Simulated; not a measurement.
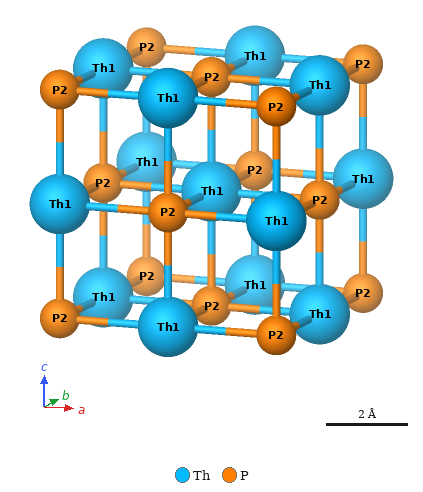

The structure (ball-and-stick view of the cell 4 times as large as that of the calculation, set on its symmetry axes, seen slightly off an axis; atoms are numbered from 1 in the order of the input). Near neighbours in the crystal (not all of them lie inside the picture): Th has 6 P at 2.91 Å; P has 6 Th at 2.91 Å.

**Single-point calculation, with input and output: ThP**

ThP (Fm-3m, 2 atoms in the cell), computed with DFT PBEsol, spin-orbit coupling, plane waves, PAW.

It belongs to a series of runs on one base structure; here: spin-orbit coupling: topological invariants. Figures and captions count atoms from 1; the log counts them from 0 in places.

**Input file**
```yaml
crystal:
  lattice:
    - [0.0, 2.9135002735, 2.9135002735]
    - [2.9135002735, 0.0, 2.9135002735]
    - [2.9135002735, 2.9135002735, 0.0]
  atoms:
    - { symbol: Th, position: [0.5, 0.5, 0.5] }
    - { symbol: P, position: [0.0, 0.0, 0.0] }
basis:
  ecutwfc: 420
  ecutrho_ratio: 4
kpoints:
  mp_grid: { grid: [6, 6, 6] }
hamiltonian:
  xc: pbesol
scf:
  occupations: { method: gaussian, width: 0.05 }
output:
  forces: true
  stress: true
  eigenvalues: true
  populations: true
  hubbard: { sites: [{ species: Th, l: f }] }
  topological_invariants: true
magnetization:
  noncollinear: true
  spin_orbit: true
```

Run on 4 threads of Arm Neoverse V1, 24 GiB of memory available, shared host.

Command:
```bash
dft run input.yaml --threads 4 --pin off --max-ram 9216MiB --backend cpu --events-out ev --progress --plain --runs-dir out
```

**What the program printed**
```
Th: projections on atomic orbitals take those of the free atom [Xe 4f14 5d10] 5f0 6s2 6p6 6d2 7s2, of charge +0.00 (hamiltonian.pseudopotentials.projection_atoms); the dataset's partial waves leave at most 4.1e-5 of an orbital's norm unspanned inside its sphere
Engine: dft, aarch64-unknown-linux-gnu
Pseudopotentials: kind: paw_fr
Pseudopotential: Th, paw_fr, valence charge 12, recommended cutoff 420 eV (normal), Th.paw#standard-fr
Pseudopotential: P, paw_fr, valence charge 5, recommended cutoff 420 eV (normal), P.paw#standard-fr
Functional definition: PBEsol
  exchange = pbesol_x
  correlation = pbesol_c
non-collinear run that drives no moment, with spin-orbit: no starting moment large enough to seed its density (crystal.atoms[].spin), no starting occupations that ask for one, no magnetisation constraint and no magnetic field, so the semilocal B_xc is pinned to zero
Crystal: 2 atoms, lattice volume = 49.462 Å³
Basis set: ecut = 420 eV, 941 PW (Γ), exchange–correlation on 60×60×60 points (8 copies of the dense FFT grid, shifted against one another)
Bands: 26, of which v1, the nominal top of the filled ones, is band 17 counted from 1 (16 counted from 0)
Symmetry: 48 space group operations + 48 with time reversal
Magnetic group: BNS 225.117 (UNI 1619), of the structure as read, at distance tolerance 3.7e-5 Å
k-points: 16 of 216
Projection manifold: j_resolved (fully-relativistic pseudo-atomic orbitals)
Non-local potential: Th, projectors of the file, l = 0: 3, l = 1: 4, l = 2: 4, l = 3: 6
Non-local potential: P, projectors of the file, l = 0: 2, l = 1: 4, l = 2: 4
PAW form: soft (Blöchl's): semilocal exchange-correlation on the pseudo side does not see the compensation charge
PAW frozen core: Th, regenerated for the run's functional, and the local potential with it (the file was generated under x = pbe(κ = 0.804, μ = 0.2195149727645171), c = pbe(β = 0.06672455060314922))
PAW frozen core: P, regenerated for the run's functional, and the local potential with it (the file was generated under x = pbe(κ = 0.804, μ = 0.2195149727645171), c = pbe(β = 0.06672455060314922))
PAW one-centre angular grid: Th, 590 points (default); XC on 64 Gauss nodes
PAW one-centre angular grid: P, 110 points (default); XC on 64 Gauss nodes
Initial density: superposition of atomic densities (chi_scale 0.1, normalization cell, long waves kept (reshape's long-wave potential 0.00 eV rms))
Initial wavefunctions: pseudopotential atomic-orbital guess
Functional: x = pbesol(κ = 0.804, μ = 0.12345679012345678), c = pbesol(β = 0.046)
SCF iter   1: F=—  HF=-13871.067722 eV  |F-HF|=—  |Δ(HF+E_count)|=         —  Δρ=2.48e-2  dr2=4.59e-1  dr2_m=0.00e0 (ungated)  ethr=3.10e-3  |M|=0.00e0 ∫|m|=0.00e0 μB  |m|>n=0.0e0 m-floor=0.0e0 τ_xc=0.0e0  β_m=0.30  ⟨swp⟩=6.3  Hψ=1293  notcnv=0
preconditioner: auto → none  [insulator: Δε(μ)=0.196 eV  Ē_g=9.821 eV  σ=0.050 eV  W_gap=0.89  n_scr=14 (ndim 8)  ℏωp=19.0 eV  f_vac=0.000  D(μ)=0.46/eV (n_scr^D=0)  ε∞_Penn≈4.8]
SCF iter   2: F=—  HF=-13870.957002 eV  |F-HF|=—  |Δ(HF+E_count)|=   1.11e-1  Δρ=1.39e-2  dr2=6.93e-2  dr2_m=0.00e0 (ungated)  ethr=2.70e-3  |M|=0.00e0 ∫|m|=0.00e0 μB  |m|>n=0.0e0 m-floor=0.0e0 τ_xc=0.0e0  β_m=0.37  ⟨swp⟩=2.9  Hψ=394  notcnv=0  defer=58
SCF iter   3: F=—  HF=-13870.949810 eV  |F-HF|=—  |Δ(HF+E_count)|=   7.19e-3  Δρ=7.11e-3  dr2=1.47e-2  dr2_m=0.00e0 (ungated)  ethr=4.08e-4  |M|=0.00e0 ∫|m|=0.00e0 μB  |m|>n=0.0e0 m-floor=0.0e0 τ_xc=0.0e0  β_m=0.58  ⟨swp⟩=2.9  Hψ=277  notcnv=0  defer=58
SCF iter   4: F=—  HF=-13870.948508 eV  |F-HF|=—  |Δ(HF+E_count)|=   1.30e-3  Δρ=4.91e-4  dr2=2.30e-4  dr2_m=0.00e0 (ungated)  ethr=8.65e-5  |M|=0.00e0 ∫|m|=0.00e0 μB  |m|>n=0.0e0 m-floor=0.0e0 τ_xc=0.0e0  β_m=0.60  ⟨swp⟩=1.9  Hψ=211  notcnv=0  defer=58
SCF iter   5: F=—  HF=-13870.948456 eV  |F-HF|=—  |Δ(HF+E_count)|=   5.18e-5  Δρ=1.32e-4  dr2=7.56e-6  dr2_m=0.00e0 (ungated)  ethr=1.35e-6  |M|=0.00e0 ∫|m|=0.00e0 μB  |m|>n=0.0e0 m-floor=0.0e0 τ_xc=0.0e0  β_m=0.74  ⟨swp⟩=2.4  Hψ=303  notcnv=0  defer=58
SCF iter   6: F=—  HF=-13870.948454 eV  |F-HF|=—  |Δ(HF+E_count)|=   2.51e-6  Δρ=2.12e-5  dr2=2.54e-7  dr2_m=0.00e0 (ungated)  ethr=4.45e-8  |M|=0.00e0 ∫|m|=0.00e0 μB  |m|>n=0.0e0 m-floor=0.0e0 τ_xc=0.0e0  β_m=0.62  ⟨swp⟩=2.5  Hψ=351  notcnv=0  defer=58
SCF iter   7: F=-13870.948454 eV  HF=-13870.948454 eV  |F-HF|=7.08e-8  |Δ(HF+E_count)|=   6.04e-8  Δρ=8.89e-6  dr2=7.70e-8  dr2_m=0.00e0 (ungated)  ethr=5.88e-10  |M|=0.00e0 ∫|m|=0.00e0 μB  |m|>n=0.0e0 m-floor=0.0e0 τ_xc=0.0e0  ⟨swp⟩=14.1  Hψ=1251  notcnv=0
Converged-ψ floor refinement (derivative, response, wavefunction or occupation consumer): ⟨swp⟩=12.1  Hψ=2823  notcnv=0
SCF 1 converged in 7 iterations: F = -13870.948454 eV  dr2 = 7.70e-8
  greatest PAW one-centre occupation: 0.978 electrons in one spin orbital (limit 2), on the Th atom at site 0 (counted from 0), in its partial waves of l = 0
```

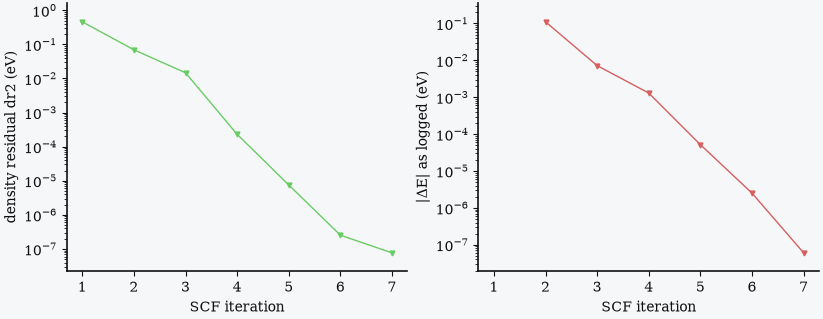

Convergence of the self-consistent field: density residual dr2 and size of the energy change against the SCF iteration. The residual falls at every step.

```
SCF converged after 7 iterations
Magnetization: |M| = 0.0000 μB,  M = (+0.0000, +0.0000, +0.0000) μB
Absolute magnetization: 0.0000 μB (∫|m|)
  site 0: m = (+0.0000, +0.0000, +0.0000) μB, |m| = 0.0000 μB  (R = 1.20 Å)
  site 1: m = (+0.0000, +0.0000, +0.0000) μB, |m| = 0.0000 μB  (R = 1.20 Å)
Free energy (F): -13870.948454 eV
Harris-Foulkes:  -13870.948454 eV  (|F-HF|=7.08e-8)
Internal energy: -13870.947904 eV  (E = F + TS)
E sigma→0 (E₀):  -13870.948179 eV
Entropy (-TS):   -0.000550 eV (-0.275 meV/atom)
Fermi energy:    13.109228 eV
--- Per-component energies (eV) ---
  E_band       = -3.946478
  E_kinetic    = 298.881997
  E_local      = -396.523409  (includes V_loc(G=0)·N_el)
  E_nonlocal   = 190.733459
  E_hartree    = 99.334303
  E_xc         = -449.718855
  E_vxc        = -240.679373  (∫ρ·V_xc dr)
  E_paw        = -12494.869538  (= ΣΔE_a)
  E_vpaw       = -55.032052  (= ΣTr[D̂ρ^β])
  E_aug_tail   = 0.000003  (compensation charges beyond the density's cutoff)
  E_ewald      = -1118.968293
  E_core_change = 0.182430  (= ΣΔE_core)
  E_smearing   = -0.000550  (= −TS)
  E_closure    = -0.000000  (closes the sum)
  Σ components = -13870.948454   (vs F -13870.948454, Δ=0.00e0)
--- Forces (eV/Å), atoms counted from 1 ---
  atom   1  Th     0.00000000    -0.00000000     0.00000000
  atom   2  P     -0.00000000     0.00000000     0.00000000
  max |Σ_I F_I| component: 1.63e-29 eV/Å
--- Stress (GPa, compression-positive) ---
       -1.791192       0.000000       0.000000
        0.000000      -1.791192      -0.000000
        0.000000      -0.000000      -1.791192
  P = ⅓ Tr σ = -1.7912 GPa (-17.912 kbar)
--- Band table (eV; the first three rows and the last of 16) ---
  k-point 0: bands = ["-26.2775", "-26.2775", "-9.9124", "-9.9124", "-2.1757", "-2.1757", "-2.1757", "-2.1757", "2.0134", "2.0134", "11.2866", "11.2866", "11.4971", "11.4971", "11.4971", "11.4971", "13.0808", "13.0808", "13.0808", "13.0808", "13.3612", "13.3612", "14.3667", "14.3667", "14.3880", "14.3880"]
  k-point 1: bands = ["-26.2667", "-26.2667", "-9.9555", "-9.9555", "-2.5121", "-2.5121", "-2.2017", "-2.2017", "2.6106", "2.6106", "10.2729", "10.2729", "10.7513", "10.7513", "10.7867", "10.7867", "13.0577", "13.0577", "13.5046", "13.5046", "13.6310", "13.6310", "14.8791", "14.8791", "14.9698", "14.9698"]
  k-point 2: bands = ["-26.2448", "-26.2448", "-10.0425", "-10.0425", "-3.0275", "-3.0275", "-2.2526", "-2.2526", "3.7628", "3.7628", "8.6407", "8.6407", "9.9176", "9.9176", "9.9526", "9.9526", "13.4775", "13.4775", "14.2959", "14.2959", "14.3534", "14.3534", "15.3838", "15.3838", "15.4736", "15.4736"]
  k-point 15: bands = ["-26.2198", "-26.2198", "-10.1220", "-10.1220", "-2.9786", "-2.9786", "-2.7517", "-2.7517", "3.0598", "3.0598", "9.8576", "9.8576", "10.4983", "10.4983", "11.2511", "11.2511", "12.7558", "12.7558", "14.4756", "14.4756", "15.0564", "15.0564", "15.4669", "15.4669", "15.6062", "15.6062"]
--- Löwdin populations: 2 sites ---
  site symbol       q [e]
     0     Th     11.7959
     1      P      5.1399
  spilling = 0.003777 (of n_electrons = 17.000000)
--- Occupation matrices: 1 shell (Löwdin-built; ε = 2.00e-2, provisional) ---
  Th0 f_5F: site group Oh (m-3m)
  Th0 f_5F spinor Tr n = 0.5535  λ = 0.022 0.022 0.028 0.028 0.028 0.028 0.030 0.030 0.051 0.051 0.058 0.058 0.058 0.058  [8× xyz 0.25 (T2u 0.74) E5/2u(0.50) | 6× z3 0.33 (T1u 0.99) G3/2u(0.67)]
  Tr n, λ and their labels are of the run-group-symmetrised matrices; stabiliser: 96 of 96 elements of G0×{1,Θ} (closed), max defect 3.1e-16 at τ = 4.2e-3
--- Topological invariants of the lowest 17 bands, as many as the electrons (of this functional, at the state reached) ---
  no Z2 indices: the filled and the empty bands touch
  bands 17 and 18 are not found separated in these cells of the mesh, within one of each symmetry-equivalent set of those that the search began with, neighbours on one line: 28
    smallest gap kept 0 eV, known to 1.2e-3 eV, at k = (0.3333, 0.3333, 0.5000) in reciprocal vectors, cells: 28
  smallest direct gap kept (no minimum is searched for): 0 eV, known to 1.2e-3 eV, at k = (0.0000, 0.0000, 0.0000) in reciprocal vectors
  plane       ν
  k1 = 0      –   in a cell that reaches it, or an image of one, bands 17 and 18 touch: smallest gap kept 0 eV, known to 1.2e-3 eV, at k = (0.0000, 0.0000, 0.0000) in reciprocal vectors
  k1 = 1/2    –   in a cell that reaches it, or an image of one, bands 17 and 18 touch: smallest gap kept 0 eV, known to 1.2e-3 eV, at k = (0.0000, 0.0000, 0.5000) in reciprocal vectors
  k2 = 0      –   in a cell that reaches it, or an image of one, bands 17 and 18 touch: smallest gap kept 0 eV, known to 1.2e-3 eV, at k = (0.0000, 0.0000, 0.0000) in reciprocal vectors
  k2 = 1/2    –   in a cell that reaches it, or an image of one, bands 17 and 18 touch: smallest gap kept 0 eV, known to 1.2e-3 eV, at k = (0.0000, 0.0000, 0.5000) in reciprocal vectors
  k3 = 0      –   in a cell that reaches it, or an image of one, bands 17 and 18 touch: smallest gap kept 0 eV, known to 1.2e-3 eV, at k = (0.0000, 0.0000, 0.0000) in reciprocal vectors
  k3 = 1/2    –   in a cell that reaches it, or an image of one, bands 17 and 18 touch: smallest gap kept 0 eV, known to 1.2e-3 eV, at k = (0.0000, 0.0000, 0.5000) in reciprocal vectors
```

**File populations.tsv**
```
# site	symbol	l	j	q
# orbitals = lowdin
# n_electrons = 17.000000
# spilling = 0.003777
# projection_atom_Th: [Xe 4f14 5d10] 5f0 6s2 6p6 6d2 7s2
0	Th	0_6S	0.5	1.942510
0	Th	0_7S	0.5	0.504003
0	Th	1_6P	0.5	1.993359
0	Th	1_6P	1.5	3.966478
0	Th	2_6D	1.5	1.192433
0	Th	2_6D	2.5	1.643605
0	Th	3_5F	2.5	0.256940
0	Th	3_5F	3.5	0.296549
1	P	0_3S	0.5	1.392161
1	P	1_3P	0.5	1.261779
1	P	1_3P	1.5	2.485975
```

**Results in brief**

| quantity | value |
| --- | --- |
| outcome | converged |
| space group (tolerance 0.01 Å) | Fm-3m (225) |
| electrons treated | 17 |
| free energy | −13870.9485 eV |
| Fermi energy | 13.109 eV |
| gap on the k-point mesh | none (metallic) |
| net moment of the cell | 0.00 μB |
| integrated absolute moment | 0.00 μB |
| pressure | −1.79 GPa |
| largest force (length of the vector) | under 0.001 eV/Å |
| wall time | 2.6 s (CPU time 8.1 s) |
| peak memory | 0.54 GiB |
